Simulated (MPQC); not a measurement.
# One shape, several levels: H3PO (phosphinous acid)

Aim: a comparison of 6 runs (HF/3-21G, HF/def2-SVPD, HF/aug-cc-pVDZ, PBE0/STO-3G, B3LYP/6-31G*, PBE0/def2-SVP) of H3PO (phosphinous acid). 

Program for the calculation: MPQC 2.3.1.

3 further runs of the same task are left out: 3 set aside as unsound or not needed.

## Step 1: The molecule

The species is H3PO (5 atoms), meant as a singlet with charge 0. SMILES: `OP`. The shape is that of a GFN2-xTB optimisation. This is one conformer, not always the lowest.

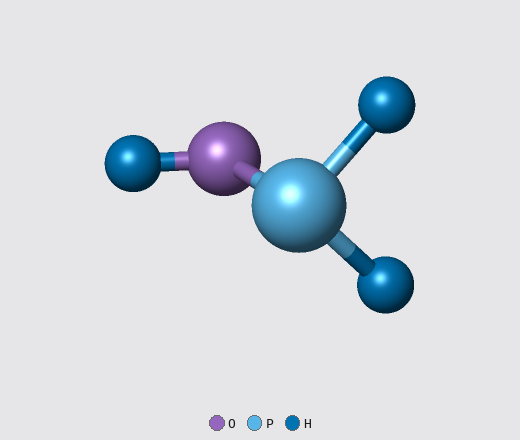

The structure, seen from a chosen angle (oxygen purple, phosphorus blue, hydrogen blue).

## Step 2: Energy and gradient at HF/3-21G (run 1)

Input file input.in:

```
molecule<Molecule>: (
    symmetry = c1
    unit = bohr
    { atoms geometry } = {
        O  [ 0.61778926    -1.01759862     1.44471452 ]
        P  [ 0.14280660     0.44482263    -1.25678126 ]
        H  [ 2.08536947    -2.07849087     1.43626744 ]
        H  [ -2.43300349    -0.15414496    -1.44040594 ]
        H  [ -0.41296185     2.80541182    -0.18379476 ]
    }
)
basis<GaussianBasisSet>: (
    name = "3-21G"
    molecule = $:molecule
    basisdir = "."
    puream = yes
)
mpqc: (
    checkpoint = no
    savestate = no
    restart = no
    do_energy = yes
    do_gradient = yes
    optimize = no
    mole<CLHF>: (
        molecule = $:molecule
        basis = $:basis
        total_charge = 0
        memory = 1000000000
        print_evals = yes
        print_npa = yes
        maxiter = 120
        value_accuracy = 1e-08
        guess_wavefunction<CLHF>: (
            molecule = $:molecule
            total_charge = 0
            memory = 1000000000
            value_accuracy = 1e-3
            basis<GaussianBasisSet>: (
                name = "STO-3G"
                molecule = $:molecule
            )
        )
    )
)
```

The basis set 3-21G is read from a file made from the Basis Set Exchange's data (not shown).

Launch:

```console
$ mpqc input.in > input.out
```

Standard output:

```text
MPQC: Massively Parallel Quantum Chemistry
[...]
      CLSCF::init: total charge = 0
[...]
      nbasis = 17
[...]
      iter     1 energy = -411.8944923718 delta = 5.52365e-01
[...]
  LUMO is    14   A =   0.157166
  total scf energy = -415.1495263375
[...]
Value of the MolecularEnergy: -415.1495263375
  Gradient of the MolecularEnergy:
      1   -0.0157107651
      2    0.0252096357
      3   -0.0341697875
      4    0.0146032993
      5   -0.0209061642
      6    0.0248959115
      7   -0.0042330239
      8    0.0053730490
      9   -0.0059665689
     10    0.0080694015
     11    0.0026770114
     12    0.0108717990
[...]
      symmetry = c1
[...]
```

Run time: 0.3 s. Hardware: 1 thread of Arm Neoverse V2, shared host.

## Step 3: Energy and gradient at HF/def2-SVPD (run 2)

Input file run.in:

```
% emacs should use -*- KeyVal -*- mode
molecule<Molecule>: (
   symmetry = c1
   unit = angstrom
   { atoms geometry } = {
      O  [ 0.326920 -0.538490 0.764510 ]
      P  [ 0.075570 0.235390 -0.665060 ]
      H  [ 1.103530 -1.099890 0.760040 ]
      H  [ -1.287490 -0.081570 -0.762230 ]
      H  [ -0.218530 1.484560 -0.097260 ]
   }
)
basis<GaussianBasisSet>: (
   name = "def2-SVPD"
   molecule = $:molecule
   basisdir = "."
   puream = yes
)
mpqc: (
   checkpoint = no
   savestate = no
   restart = no
   do_energy = yes
   do_gradient = yes
   optimize = no
   mole<CLHF>: (
      molecule = $:molecule
      basis = $:basis
      total_charge = 0
      memory = 1000000000
      print_evals = yes
      print_npa = yes
      maxiter = 120
      value_accuracy = 1e-08
      guess_wavefunction<ExtendedHuckelWfn>: (
         molecule = $:molecule
         total_charge = 0
         multiplicity = 1
         basis<GaussianBasisSet>: (
            name = "STO-3G"
            molecule = $:molecule
         )
      )
   )
)
```

The basis set def2-SVPD is read from a file made from the Basis Set Exchange's data (not shown).

Launch:

```console
$ mpqc -o run.out run.in
```

Standard output:

```text
MPQC: Massively Parallel Quantum Chemistry
[...]
  CLSCF::init: total charge = 0
[...]
  nbasis = 71
[...]
  iter     1 energy = -414.8441715257 delta = 1.23406e-01
[...]
  LUMO is    14   A =   0.089757
  total scf energy = -417.1843001369
[...]
Value of the MolecularEnergy: -417.1843001369
  Gradient of the MolecularEnergy:
      1   -0.0224526534
      2    0.0200418695
      3   -0.0094946540
      4    0.0065528394
      5   -0.0046273396
      6   -0.0004100687
      7    0.0139865654
      8   -0.0100004090
      9   -0.0006682200
     10    0.0043767160
     11    0.0019782359
     12    0.0073029221
[...]
      symmetry = c1
[...]
```

Run time: 7.5 s. Hardware: 1 thread of Arm Neoverse V2, shared host; peak memory 0.49 GiB.

Runs 3 to 5 aren't shown in full; the table further down has their settings and results.

## Step 4: Energy and forces at PBE0/def2-SVP (run 6)

Input file run.in:

```
% emacs should use -*- KeyVal -*- mode
molecule<Molecule>: (
   symmetry = c1
   unit = bohr
   { atoms geometry } = {
      O  [ 0.61778926  -1.01759862   1.44471452 ]
      P  [ 0.14280660   0.44482263  -1.25678126 ]
      H  [ 2.08536947  -2.07849087   1.43626744 ]
      H  [ -2.43300349  -0.15414496  -1.44040594 ]
      H  [ -0.41296185   2.80541182  -0.18379476 ]
   }
)
basis<GaussianBasisSet>: (
   name = "def2-SVP"
   molecule = $:molecule
   basisdir = "."
   puream = yes
)
mpqc: (
   checkpoint = no
   savestate = no
   restart = no
   do_energy = yes
   do_gradient = yes
   optimize = no
   mole<CLKS>: (
      molecule = $:molecule
      basis = $:basis
      total_charge = 0
      memory = 1000000000
      print_evals = yes
      print_npa = yes
      maxiter = 120
      value_accuracy = 1e-08
      functional<SumDenFunctional>: (
         a0 = 0.25
         coefs = [ 0.75 1 ]
         funcs: [ <PBEXFunctional>: () <PBECFunctional>: () ]
      )
      integrator<RadialAngularIntegrator>: ( grid = xfine )
      guess_wavefunction<CLHF>: (
         molecule = $:molecule
         total_charge = 0
         memory = 1000000000
         value_accuracy = 1e-3
         basis<GaussianBasisSet>: (
            name = "STO-3G"
            molecule = $:molecule
         )
      )
   )
)
```

The basis set def2-SVP is read from a file made from the Basis Set Exchange's data (not shown).

Launch:

```console
$ mpqc run.in > run.out
```

Standard output:

```text
MPQC: Massively Parallel Quantum Chemistry
[...]
      CLSCF::init: total charge = 0
[...]
      nbasis = 17
[...]
      iter     1 energy = -411.8944923718 delta = 5.52365e-01
[...]
  Integrated electron density error = -0.000317720203
  iter     1 energy = -417.6529818904 delta = 1.87284e-01
  Integrated electron density error = -0.000300965234
  iter     2 energy = -417.9030755042 delta = 4.61238e-02
[...]
  Integrated electron density error = 0.000000417060
  iter    11 energy = -417.9865187863 delta = 1.73585e-07
  Integrated electron density error = 0.000000417060
  iter    12 energy = -417.9865187863 delta = 5.77230e-08
  Integrated electron density error = 0.000000417059
  iter    13 energy = -417.9865187863 delta = 1.22477e-08
[...]
  LUMO is    14   A =   0.015006
  total scf energy = -417.9865187863
[...]
  Integrated electron density error = 0.000000417467
  Total Gradient:
[...]
Value of the MolecularEnergy: -417.9865187863
  Gradient of the MolecularEnergy:
      1   -0.0029371250
      2    0.0089756402
      3   -0.0170269590
      4   -0.0090102040
      5    0.0028282422
      6    0.0073696202
      7   -0.0034233889
      8    0.0008219114
      9    0.0036201388
     10    0.0130487226
     11    0.0011291085
     12    0.0062612850
[...]
        symmetry = c1
[...]
```

Wall time 14 s (1 thread of Arm Neoverse V2, shared host); peak memory 0.098 GiB.

## Step 5: The series

| run | level | starting guess | integration grid | energy (Eh) | HOMO energy (eV) | LUMO energy (eV) | HOMO–LUMO gap (eV) | wall time |
| --- | --- | --- | --- | --- | --- | --- | --- | --- |
| 1 | HF/3-21G | STO-3G | – | -415.149526 | -10.21 | 4.28 | 14.48 | 0.3 s |
| 2 | HF/def2-SVPD | huckel STO-3G | – | -417.184300 | -10.27 | 2.44 | 12.72 | 7.5 s |
| 3 | HF/aug-cc-pVDZ | huckel STO-3G | – | -417.354835 | -10.26 | 0.95 | 11.21 | 14 s |
| 4 | PBE0/STO-3G | STO-3G | xfine | -413.220195 | -3.94 | 6.90 | 10.84 | 3.3 s |
| 5 | B3LYP/6-31G* (spherical functions) | MINI (Huzinaga) | xfine | -418.356437 | -6.93 | -0.04 | 6.89 | 9.6 s |
| 6 | PBE0/def2-SVP | STO-3G | xfine | -417.986519 | -7.18 | 0.41 | 7.59 | 14 s |

## Step 6: Summary of results

| quantity | value |
| --- | --- |
| run 6: total energy | -417.98652 Eh |
| run 6: HOMO energy | -7.18 eV |
| run 6: LUMO energy | 0.41 eV |
| run 6: HOMO–LUMO gap | 7.59 eV |
| run 6: largest force on an atom | 1.001 eV/Å |

What this shows: The HOMO–LUMO gap runs from 6.89 eV (B3LYP/6-31G*) to 14.48 eV (HF/3-21G). The two ends differ in method and basis. Totals of different functionals can't be ranked against each other. In run 4 the basis is minimal, so the values are rough. All runs together took 50 s, the longest 14 s.
